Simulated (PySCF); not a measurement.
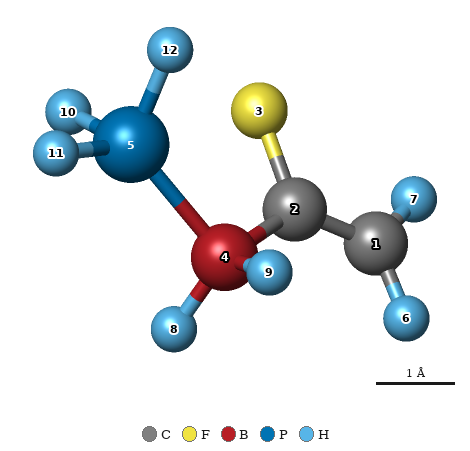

Figure 1. The input geometry (ball-and-stick view, seen at a tilt; atoms are numbered from 1 in the order of the input). Bond lengths as drawn: B–C 1.60 Å, B–H 1.19 Å, B–P 1.93 Å, C–C 1.32 Å, C–F 1.41 Å, C–H 1.07 to 1.08 Å and H–P 1.38 to 1.39 Å.

# C$_{2}$H$_{7}$BFP: property calculation

System: C$_{2}$H$_{7}$BFP.
Method: CAM-B3LYP/6-31G*, RKS (PySCF 2.14.0).

The geometry comes from this level: GFN2-xTB.

**The input (run.py)**
```python
import numpy
from pyscf import gto, scf, dft, lo

mol = gto.M(
    atom='''
C      1.370505     2.569687     3.186494
C      0.809974     1.151013     1.218363
F      2.441299     1.337567    -0.869312
B     -1.419487    -0.818667     0.643130
P     -0.607282    -1.744973    -2.784020
H      0.188973     2.505531     4.835129
H      2.982989     3.813373     3.229825
H     -1.325511    -2.702649     1.872473
H     -3.475150     0.096111     0.616844
H      1.684218    -2.880075    -3.278146
H     -2.142647    -3.438583    -4.062401
H     -0.507883     0.111664    -4.608400
''',
    max_memory=1860,
    charge=0,
    unit='bohr',
    basis='6-31g*',
    verbose=3,
)

mf = dft.RKS(mol, xc='cam-b3lyp')
mf.conv_tol = 1e-10
mf.grids.level = 7
mf.kernel()
if not mf.converged:
    mf = mf.newton().run(mf.mo_coeff, mf.mo_occ)

energy = mf.e_tot
print(f'total energy: {energy:.8f} hartree')
mf.analyze()
quad = mf.quad_moment()
occ = mf.mo_coeff[:, mf.mo_occ > 0]
iaos = lo.vec_lowdin(lo.iao.iao(mol, occ), mf.get_ovlp())
c = iaos.T @ mf.get_ovlp() @ occ
pop_iao, q_iao = scf.hf.mulliken_pop(lo.iao.reference_mol(mol), (c * mf.mo_occ[mf.mo_occ > 0]) @ c.T, numpy.eye(c.shape[0]), verbose=0)
print('IAO charges', numpy.round(q_iao, 4))
```

Run as:
```bash
OMP_NUM_THREADS=1 python run.py
```

**Output**
```
converged SCF energy = -546.299241646928
total energy: -546.29924165 hartree
**** MO energy ****
MO #1   energy= -77.1870465813934  occ= 2
MO #2   energy= -24.7490249204036  occ= 2
MO #3   energy= -10.2979759625843  occ= 2
MO #4   energy= -10.2191431219134  occ= 2
MO #5   energy= -6.76125816174702  occ= 2
MO #6   energy= -6.67989472137226  occ= 2
MO #7   energy= -4.8417248555922   occ= 2
MO #8   energy= -4.84134731002407  occ= 2
MO #9   energy= -4.83777995304689  occ= 2
MO #10  energy= -1.26029144464802  occ= 2
MO #11  energy= -0.818967386730781 occ= 2
MO #12  energy= -0.796758244515667 occ= 2
MO #13  energy= -0.655994866275917 occ= 2
MO #14  energy= -0.586897173398268 occ= 2
MO #15  energy= -0.533459201692275 occ= 2
MO #16  energy= -0.522849568630649 occ= 2
MO #17  energy= -0.520568657607222 occ= 2
MO #18  energy= -0.487066111578638 occ= 2
MO #19  energy= -0.481251122675111 occ= 2
MO #20  energy= -0.436101838454658 occ= 2
MO #21  energy= -0.389912834556267 occ= 2
MO #22  energy= -0.384968905620912 occ= 2
MO #23  energy= -0.368957357665278 occ= 2
MO #24  energy= -0.286282130387588 occ= 2
MO #25  energy= 0.0729403624355651 occ= 0
MO #26  energy= 0.0872502702617295 occ= 0
MO #27  energy= 0.0962074855523887 occ= 0
MO #28  energy= 0.101802496590218  occ= 0
MO #29  energy= 0.140909559534967  occ= 0
MO #30  energy= 0.197991952474774  occ= 0
MO #31  energy= 0.211938707157081  occ= 0
MO #32  energy= 0.239747184341648  occ= 0
MO #33  energy= 0.255219591036607  occ= 0
MO #34  energy= 0.257336942265206  occ= 0
MO #35  energy= 0.308432293248186  occ= 0
MO #36  energy= 0.327415599066739  occ= 0
MO #37  energy= 0.35497049420961   occ= 0
MO #38  energy= 0.378171065844615  occ= 0
MO #39  energy= 0.394174912905192  occ= 0
MO #40  energy= 0.492229451305801  occ= 0
MO #41  energy= 0.517309890435349  occ= 0
MO #42  energy= 0.53509278299873   occ= 0
MO #43  energy= 0.555431058538127  occ= 0
MO #44  energy= 0.630912878816911  occ= 0
MO #45  energy= 0.648367836030273  occ= 0
MO #46  energy= 0.67927595951907   occ= 0
MO #47  energy= 0.707352893847854  occ= 0
MO #48  energy= 0.73119208889979   occ= 0
MO #49  energy= 0.755803784416086  occ= 0
MO #50  energy= 0.762222735300305  occ= 0
MO #51  energy= 0.829928542520107  occ= 0
MO #52  energy= 0.834094446994913  occ= 0
MO #53  energy= 0.873055629104733  occ= 0
MO #54  energy= 0.909753716314162  occ= 0
MO #55  energy= 0.954043591673563  occ= 0
MO #56  energy= 0.982476874579556  occ= 0
MO #57  energy= 0.995635981569267  occ= 0
MO #58  energy= 1.03872938755922   occ= 0
MO #59  energy= 1.09604061614874   occ= 0
MO #60  energy= 1.11212824842088   occ= 0
MO #61  energy= 1.18868098696194   occ= 0
MO #62  energy= 1.20827960018319   occ= 0
MO #63  energy= 1.29926682017899   occ= 0
MO #64  energy= 1.31703998143462   occ= 0
MO #65  energy= 1.37322278559248   occ= 0
MO #66  energy= 1.40015940584459   occ= 0
MO #67  energy= 1.43783554547513   occ= 0
MO #68  energy= 1.53251519855759   occ= 0
MO #69  energy= 1.58731569816315   occ= 0
MO #70  energy= 1.6604074561573    occ= 0
MO #71  energy= 1.7096454225746    occ= 0
MO #72  energy= 1.74603676746125   occ= 0
MO #73  energy= 1.82847520801001   occ= 0
MO #74  energy= 1.84378056144504   occ= 0
MO #75  energy= 1.92860119686442   occ= 0
MO #76  energy= 1.95748541113966   occ= 0
MO #77  energy= 1.98930249818174   occ= 0
MO #78  energy= 1.99811993940588   occ= 0
MO #79  energy= 2.06969006352725   occ= 0
MO #80  energy= 2.15618624252107   occ= 0
MO #81  energy= 2.2214716643452    occ= 0
MO #82  energy= 2.36964005441119   occ= 0
MO #83  energy= 2.43790225925894   occ= 0
MO #84  energy= 2.46004863637335   occ= 0
MO #85  energy= 2.59681645579332   occ= 0
MO #86  energy= 2.87066117667095   occ= 0
MO #87  energy= 2.98983577663387   occ= 0
MO #88  energy= 3.20291720258954   occ= 0
 ** Mulliken atomic charges  **
charge of    0C =     -0.29780
charge of    1C =      0.22546
charge of    2F =     -0.31950
charge of    3B =     -0.47085
charge of    4P =      0.53634
charge of    5H =      0.12124
charge of    6H =      0.11623
charge of    7H =      0.01742
charge of    8H =      0.01734
charge of    9H =      0.02463
charge of   10H =      0.00502
charge of   11H =      0.02447
Dipole moment(X, Y, Z, Debye): -0.13593, -1.43990, -3.07318
Traceless quadrupole moment (Debye*A):

IAO charges [-0.3641  0.2    -0.3279 -0.4549  0.6384  0.1534  0.15    0.0143  0.0142
 -0.0008 -0.0217 -0.0009]
```

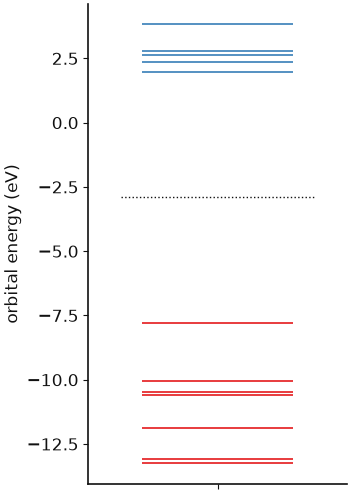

Figure 2. Orbital energies near the frontier; the dotted line parts filled from empty levels, and levels within 0.02 eV of each other stand side by side. Highest filled −7.79 eV, lowest empty 1.98 eV, 9.77 eV apart.

**Summary**

| quantity | value |
| --- | --- |
| outcome | converged |
| total energy | −546.299242 hartree |
| basis functions | 88 |
| HOMO | −7.79 eV |
| LUMO | 1.98 eV |
| dipole moment | 3.40 D |
| hardware | 1 thread of Intel Xeon (Sapphire Rapids), 16 GiB of memory available, shared host |
| wall time | 51 s |
| peak memory | 0.48 GiB |
